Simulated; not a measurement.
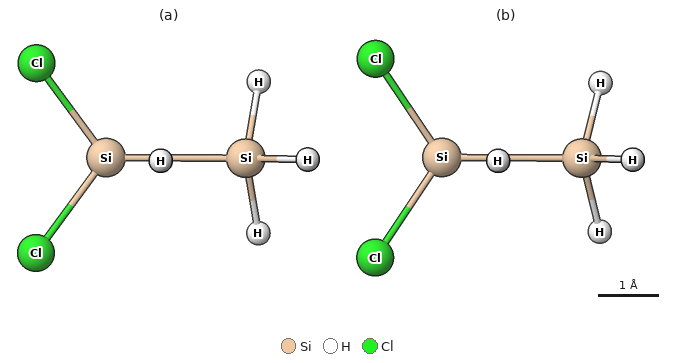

The structure of Si₂H₄Cl₂ before (left) and after (right) a constrained relaxation, at one scale.

The picture is a ball-and-stick view, seen face on.

The reaction that was planned forms Si2–H3 and breaks Si1–Si2, Si1–H3 (atoms numbered from 1 in input order).

Computed with RKS PBE0-D4/def2-SVP.

Input
```yaml
crystal:
  periodic: [false, false, false]
  atoms:
    - {symbol: Si, position_ang: [-0.389600, 1.198700, 0.005500]}
    - {symbol: Si, position_ang: [0.389800, -0.989500, -0.517600]}
    - {symbol: H, position_ang: [-0.097400, -0.228100, 1.275900]}
    - {symbol: Cl, position_ang: [-2.296700, 1.609000, 0.573500]}
    - {symbol: Cl, position_ang: [0.735400, 2.584700, 0.976300]}
    - {symbol: H, position_ang: [-0.750400, -1.336200, -1.364000]}
    - {symbol: H, position_ang: [1.670500, -0.546500, -1.066800]}
    - {symbol: H, position_ang: [0.738400, -2.292000, 0.117200]}
basis:
  gaussian: {orbitals: def2-SVP}
hamiltonian: {xc: pbe0, dispersion: d4}
relax: {f_tol: 0.04, max_steps: 150, escape_saddle: false, constraints: [{distance: [1, 2]}, {distance: [0, 1]}, {distance: [0, 2]}]}
```

Launched with:
```bash
dft run in.yaml --threads 4 --pin off --events-out ev --progress --plain --max-ram 9574MiB
```

### What changed between the two?

Over 3 geometry steps the energy falls by 3.57 kcal/mol. Largest force component left free by the constraints: 0.88 eV/Å at the start, 0.014 eV/Å at the end. The atom that moves furthest after the best rigid fit is H8 (0.24 Å). Largest moves by element: H 0.24 Å, Cl 0.10 Å, Si 0.03 Å. Some distances before and after: Si1–Cl4 2.032 → 2.071 Å, Si2–H6 1.462 → 1.494 Å, Si2–H8 1.490 → 1.498 Å. Among the angles between lasting bonds that change: Si1–Si2–H8 141.8° → 131.3°, H6–Si2–H7 122.5° → 114.5°, Cl4–Si1–Cl5 104.4° → 108.5°. The run took 7 s on 4 threads of Arm Neoverse V1, with other jobs on the host.
